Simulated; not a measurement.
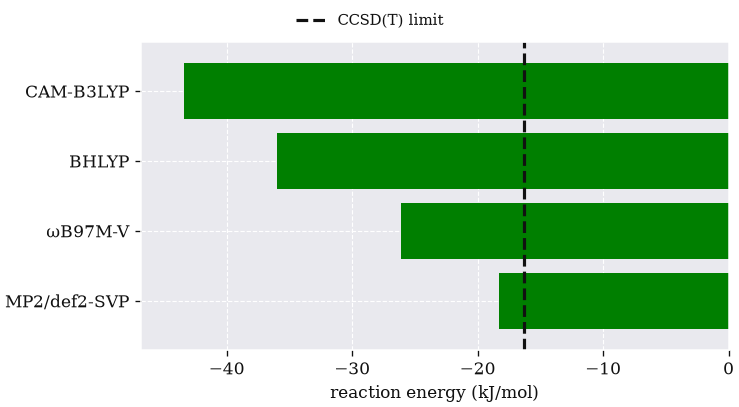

Electronic reaction energy of Si₂SbH₆F ([F][Sb]([SiH3])[SiH3]) + HF (F) → SiSbH₃F₂ ([F][Sb]([F])[SiH3]) + SiH₄ ([SiH4]) (SMILES in brackets) at several levels (functionals in def2-TZVPP unless a basis is named), isolated molecules at PBE0-D4 triple-zeta geometries, minima by their frequencies, no zero-point or thermal terms. The line is frozen-core CCSD(T) at the basis limit (MP2 extrapolated from triple and quadruple zeta, plus CCSD(T) less MP2 in a smaller set). No dispersion term is added to CAM-B3LYP and BHLYP. The distance of MP2/def2-SVP to the limit includes basis error. Core potentials past Kr.

Which level comes closest to the line (CCSD(T) limit), and which misses most?

Answer. Closest MP2/def2-SVP (−18.3 kJ/mol), against −16.3 kJ/mol; farthest CAM-B3LYP (−43.4 kJ/mol).

What range do the values span, the line included?

Answer. From −43.4 kJ/mol (CAM-B3LYP) to −16.3 kJ/mol (CCSD(T) limit).

Known limits of this run: outer-core shells are correlated without core-valence functions, which makes the correlated values less sure; spin-orbit coupling is left out, and with Sb it can shift these values.
